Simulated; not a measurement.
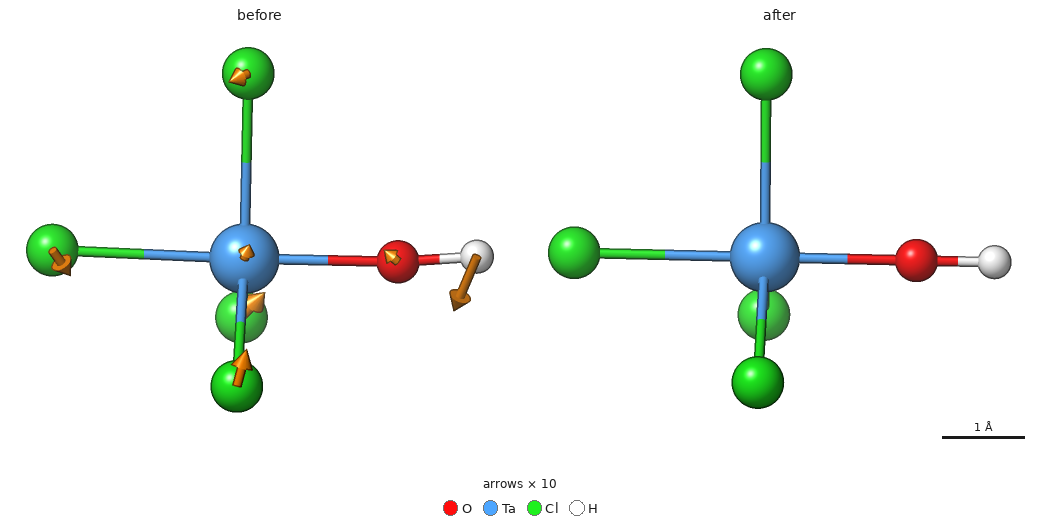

The structure of TaHOCl4 before (left) and after (right) a relaxation, at one scale. The orange arrows give the displacements, 10 times their true length.

A ball-and-stick model, seen face on.

The start comes from PBE-D4/def2-SVP.

Level of theory: RKS PBE0-D4/def2-TZVP. Set-up: force threshold 0.005 eV/Å; at most 150 steps.

> What changed between the two?

The H atom moves most after the best rigid fit: 0.086 Å. By element the largest moves are H 0.086 Å, Cl 0.052 Å, O 0.024 Å, Ta 0.022 Å. Among the contacts that change: Cl–Ta 2.318 → 2.290 Å, O–Ta 1.882 → 1.857 Å, Cl–Ta 2.353 → 2.335 Å, H–O 0.969 → 0.955 Å. Bond angles that change, for instance: Ta–O–H 174.6° → 179.5°. After 14 accepted moves (15 points after the start) the energy has fallen by 3.71 kJ/mol. Largest force component: 0.63 eV/Å at the start, 0.002 eV/Å at the end. The line search rejected the trial step at point 10 of the run, counted from 0. The forces were under the threshold at step 4 (counted from 0), but the run went on from there.

Run time: the PBE0-D4/def2-TZVP relaxation behind this (7 atoms in its input) needed 2 min (wall time) on 4 threads of Arm Neoverse V2. The command was `dft run in.yaml --threads 4 --pin off --events-out ev --progress --plain --max-ram 11315MiB`. The host was shared with other jobs. The program was a development build.
